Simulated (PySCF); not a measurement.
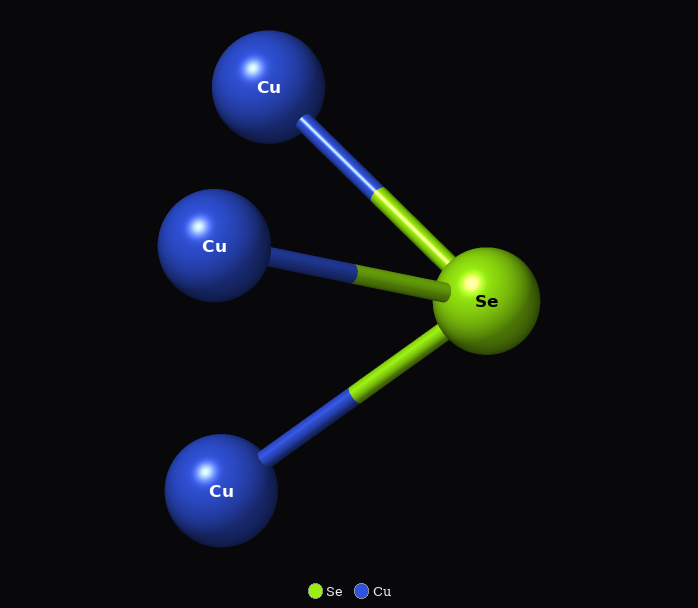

State: charge +1, singlet. Harmonic vibrations computed with RKS-based PBE0, Se def2-SVP, Cu def2-SVP; non-relativistic; density fitting (PySCF 2.14.0) at a stationary point of the same level.

> Minimum or transition state?

A minimum: no imaginary frequency, and the lowest mode lies at 71 cm⁻¹.

> List the wavenumbers.

6 modes: 71, 71, 101, 239, 239, 311 cm⁻¹.

The search tried a few shapes and spins; others may lie lower.

The PySCF run behind this (4 atoms in its input) took 42 s (wall time) on 4 threads (processor not recorded).
